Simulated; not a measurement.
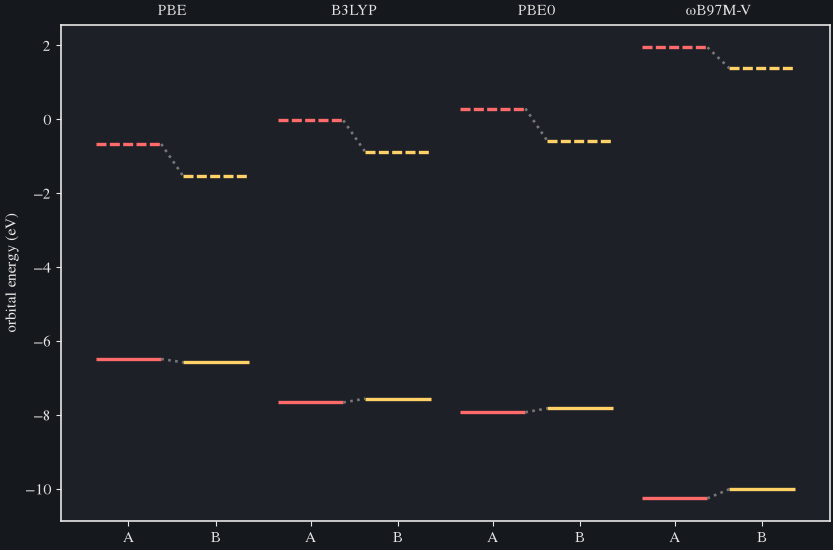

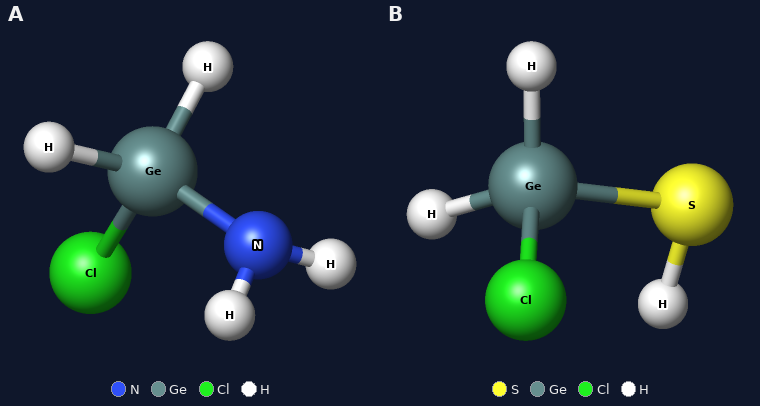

One change: A, GeNH₄Cl (SMILES [NH2][GeH2][Cl]), becomes B, GeH₃SCl (SMILES [SH][GeH2][Cl]). NH₂ on Ge is replaced by SH. HOMO (solid) and LUMO (dashed) computed in def2-TZVPP at PBE0-D4/def2-TZVP geometries, both minima by their frequencies, gas phase. Empty levels above zero depend strongly on the basis.

> What does the change do to HOMO and LUMO?

PBE: the HOMO falls by 0.09 eV, the LUMO falls by 0.86 eV, and the separation goes from 5.82 to 5.04 eV. B3LYP: the HOMO rises by 0.10 eV, the LUMO falls by 0.85 eV, and the separation goes from 7.63 to 6.68 eV. PBE0: the HOMO rises by 0.10 eV, the LUMO falls by 0.87 eV, and the separation goes from 8.22 to 7.24 eV. ωB97M-V: the HOMO rises by 0.24 eV, the LUMO falls by 0.56 eV, and the separation goes from 12.20 to 11.39 eV.

> Do the functionals agree on the effect?

Not on every direction; the HOMO shift lies between −0.09 and 0.24 eV and the LUMO shift between −0.87 and −0.56 eV, while the separations themselves differ by up to 6.4 eV between functionals.
